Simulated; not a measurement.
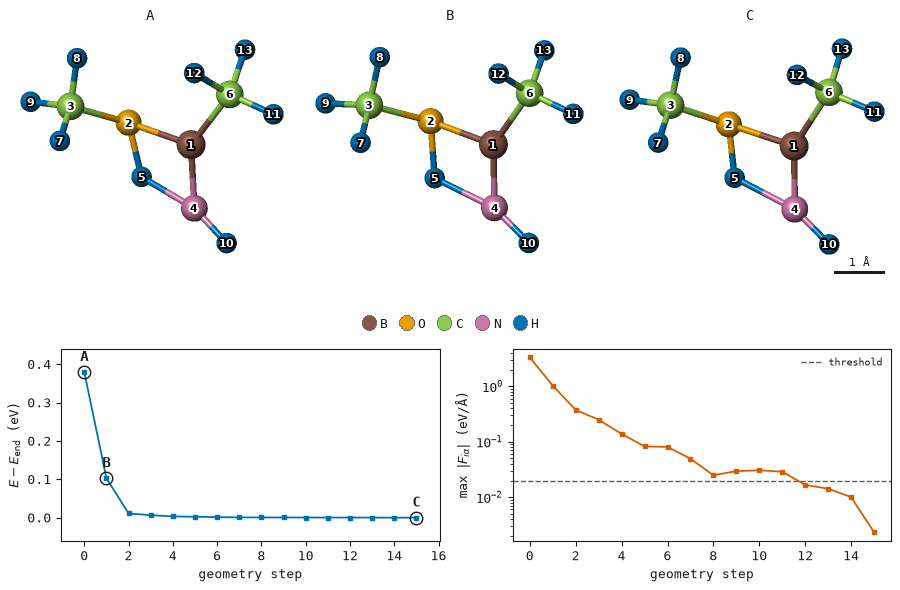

Frames of a saddle-point search of C2H8BNO, marked on the history of the run. The picture is a ball-and-stick view, seen at a tilt.

The calculation used an electronic-structure code, RKS BLYP-D4/def2-SVPD.

The input:
```yaml
crystal:
  periodic: [false, false, false]
  atoms:
    - {symbol: B, position_ang: [-0.532622, -0.080976, -0.574568]}
    - {symbol: O, position_ang: [0.130385, -1.032681, 0.503286]}
    - {symbol: C, position_ang: [1.393917, -0.505129, 1.084191]}
    - {symbol: N, position_ang: [-0.390592, -0.912337, -1.663353]}
    - {symbol: H, position_ang: [0.123353, -1.560627, -0.532365]}
    - {symbol: C, position_ang: [-1.193690, 1.247388, -0.151944]}
    - {symbol: H, position_ang: [2.071513, -0.152059, 0.383068]}
    - {symbol: H, position_ang: [1.143060, 0.212217, 1.825963]}
    - {symbol: H, position_ang: [1.783281, -1.386893, 1.653634]}
    - {symbol: H, position_ang: [-0.675862, -0.771208, -2.601525]}
    - {symbol: H, position_ang: [-1.659348, 1.815991, -0.971723]}
    - {symbol: H, position_ang: [-0.360970, 1.942708, 0.340782]}
    - {symbol: H, position_ang: [-1.961476, 1.110455, 0.671984]}
basis:
  gaussian: {orbitals: def2-SVPD}
hamiltonian: {xc: {name: BLYP}, dispersion: d4}
saddle:
  f_tol: 0.02
  max_steps: 40
  mode_guess:
    - [-0.0839, 0.0291, -0.3012]
    - [0.0200, -0.0621, -0.0011]
    - [0.0387, -0.0307, -0.0031]
    - [-0.0894, 0.0802, -0.2510]
    - [0.2365, -0.1511, 0.7882]
    - [-0.0001, -0.0187, -0.0118]
    - [0.0066, -0.0049, -0.0168]
    - [-0.0401, -0.0347, -0.0329]
    - [0.0387, -0.0117, 0.0194]
    - [-0.1293, 0.2315, -0.1916]
    - [-0.0227, 0.0224, 0.0228]
    - [0.0151, -0.0229, -0.0219]
    - [0.0100, -0.0264, 0.0007]
```

Run as
```bash
dft run in.yaml --threads 8 --pin off --events-out ev --progress --plain --max-ram 19148MiB
```

Question: What happens along the run?

Answer: Over 15 geometry steps the energy falls by 0.380 eV. The largest force component goes from 3.3 to 0.0023 eV/Å. The atom that moves furthest after the best rigid fit is H5 (0.15 Å). Largest moves by element: H 0.15 Å, C 0.08 Å, B 0.07 Å, O 0.04 Å, N 0.03 Å. Among the contacts that change: N4–H5 1.401 → 1.516 Å, C6–H12 1.191 → 1.110 Å, C3–H7 1.037 → 1.108 Å, C3–H8 1.062 → 1.103 Å. Among the angles between lasting bonds that change: O2–C3–H9 102.4° → 108.4°, B1–O2–C3 114.1° → 120.0°, B1–O2–H5 70.4° → 75.8°. The run took 70 s on 8 threads of Arm Neoverse V1, on a shared host. From step 0 to 1: H5 moves most (0.14 Å), energy −0.277 eV. From step 1 to 15: H9 moves most (0.12 Å), energy −0.103 eV.

| step | E − E(0), eV | largest force component, eV/Å |
| --- | --- | --- |
| 0 | 0.0000 | 3.3150 |
| 1 | -0.2768 | 1.0284 |
| 2 | -0.3686 | 0.3760 |
| 3 | -0.3729 | 0.2496 |
| 4 | -0.3763 | 0.1385 |
| 5 | -0.3772 | 0.0827 |
| 6 | -0.3782 | 0.0806 |
| 7 | -0.3788 | 0.0496 |
| 8 | -0.3789 | 0.0249 |
| 9 | -0.3790 | 0.0295 |
| 10 | -0.3791 | 0.0306 |
| 11 | -0.3792 | 0.0288 |
| 12 | -0.3793 | 0.0167 |
| 13 | -0.3794 | 0.0142 |
| 14 | -0.3795 | 0.0100 |
| 15 | -0.3795 | 0.0023 |
